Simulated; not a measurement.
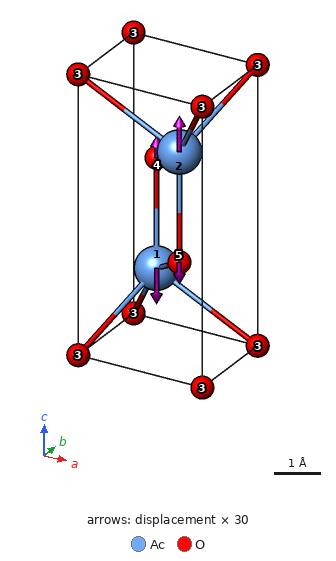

This is a relaxation of crystalline Ac2O3 (built on the La2O3 type) (coarse preliminary run). The starting structure is drawn; purple arrows show the displacements (the part carried along by the change of the cell is left out), 30 times their true length.

Style: ball-and-stick. Shown: the cell of the calculation, slightly off an axis.

Case: volume 17.953 Å^3/atom.

Computed with DFT PBEsol, scalar-relativistic, plane waves, PAW. Set-up: plane-wave cutoff 600 eV; k-point mesh 6 × 6 × 4; occupations gaussian; smearing width 0.05 eV; no spin polarisation; cell relaxed at fixed volume; force threshold 0.04 eV/Å; at most 40 steps.

### Atoms of which element are displaced furthest, and by how much?

Actinium: up to 0.028 Å, against 0.017 Å for oxygen.

### What did the optimiser do to the structure, and how much energy did it gain?

The energy falls by 3.2 meV per atom in 2 accepted moves (4 points after the start). Largest force component: 0.42 eV/Å at the start, 0.03 eV/Å at the end. The pressure goes from 0.38 to −0.79 GPa. The line search rejected the trial step at point 1 of the run. The SCF was repeated once at an unchanged geometry on a basis and grid sized afresh for the cell, which shifted the energy by less than 0.05 meV per atom at most. The largest moves relative to the cell, 0.028 Å, are those of Ac1 and Ac2. Ac2 goes along +c. By element the largest moves are Ac 0.028 Å, O 0.017 Å. The drawn cell changes at constant volume: a = b 4.039 → 4.067 Å (+0.7 %), c 6.355 → 6.266 Å (−1.4 %). Among the contacts that change: Ac1–O5 2.432 → 2.448 Å, Ac1–O3 2.819 → 2.805 Å, Ac1–O4 2.497 → 2.506 Å. The space group stays P-3m1 (No. 164). The run took 12 s on 4 threads of Arm Neoverse V2, on a shared host, peak memory 0.67 GiB.
